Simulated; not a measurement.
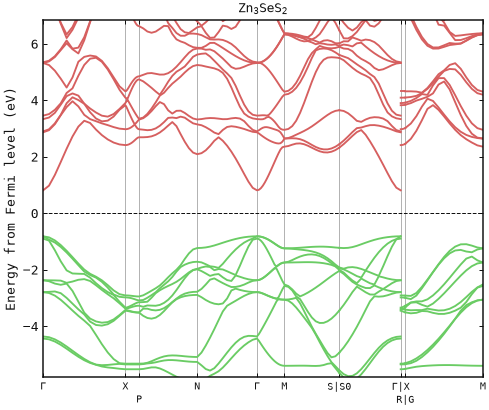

Band structure. Energies are counted from the Fermi level.

System: Zn3SeS2, space group I-4m2, 6 atoms in the cell.

```cif
data_structure
_symmetry_space_group_name_H-M 'I-4m2'
_symmetry_Int_Tables_number 119
_cell_length_a 3.9176
_cell_length_b 3.9176
_cell_length_c 16.6142
_cell_angle_alpha 90.000
_cell_angle_beta 90.000
_cell_angle_gamma 90.000
_cell_volume 254.98
loop_
_atom_site_label
_atom_site_type_symbol
_atom_site_symmetry_multiplicity
_atom_site_Wyckoff_symbol
_atom_site_fract_x
_atom_site_fract_y
_atom_site_fract_z
_atom_site_occupancy
Zn1 Zn 4 e 0.50000 0.50000 0.16071 1
Zn2 Zn 2 a 0.00000 0.00000 0.00000 1
Se1 Se 2 c 0.00000 0.50000 0.25000 1
S1 S 4 f 0.50000 0.00000 0.08035 1
```

Level of theory: DFT PBE, scalar-relativistic, plane waves, PAW, no spin polarisation, 10×10×10 k mesh, 420 eV cutoff.

Question: Is there a gap? Give its size, its kind and where the band edges lie.

Answer: The material is gapped. The gap along this path is 1.63 eV and direct: both edges lie at Γ.

Question: What are the direct gaps at X, P and M?

Answer: The direct gaps are 5.32 eV at X, 5.64 eV at P and 3.60 eV at M.

The structure is an invented one, so it need not be a known or stable phase.

The PBE single point behind this (6 atoms in its input) needed 6.2 min of wall time on one thread of Intel Xeon at 2.7 GHz, with a peak memory of 1.2 GiB. Launch command: `dft run input.yaml --threads 1 --pin off --max-ram 2560MiB --backend cpu --events-out ev --progress --plain --runs-dir out`. The host was shared, so the time is rough. The program was a development build.
